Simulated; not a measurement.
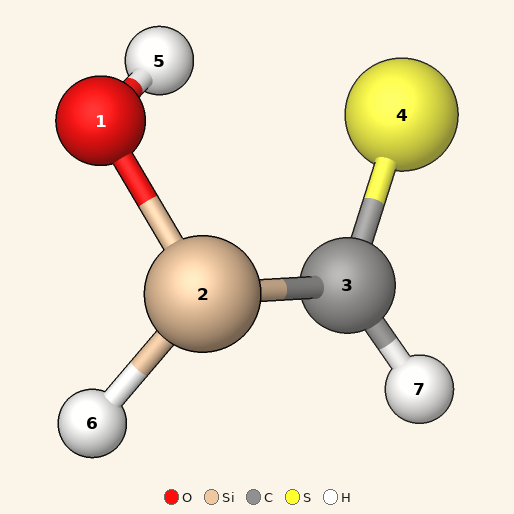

Atoms carry their numbers in the input. The species has charge −1 and is a spin singlet. Computed geometry: PBE-D4/def2-SVPD optimisation. No frequency run is at hand to confirm it as a minimum.

Give these bond angles: Si2–O1–H5, O1–Si2–C3, O1–Si2–H6, C3–Si2–H6, Si2–C3–S4, Si2–C3–H7, S4–C3–H7.

```json
{"angle": "Si2–O1–H5", "degrees": "104.4"}
{"angle": "O1–Si2–C3", "degrees": "104.4"}
{"angle": "O1–Si2–H6", "degrees": "106.6"}
{"angle": "C3–Si2–H6", "degrees": "103.4"}
{"angle": "Si2–C3–S4", "degrees": "122.2"}
{"angle": "Si2–C3–H7", "degrees": "119.6"}
{"angle": "S4–C3–H7", "degrees": "117.1"}
```

Timing: a run of the calculation behind this (7 atoms in its input) took 33 s on 2 threads of Intel Xeon Platinum 8259CL. The host was shared with other jobs. The program was a development build.
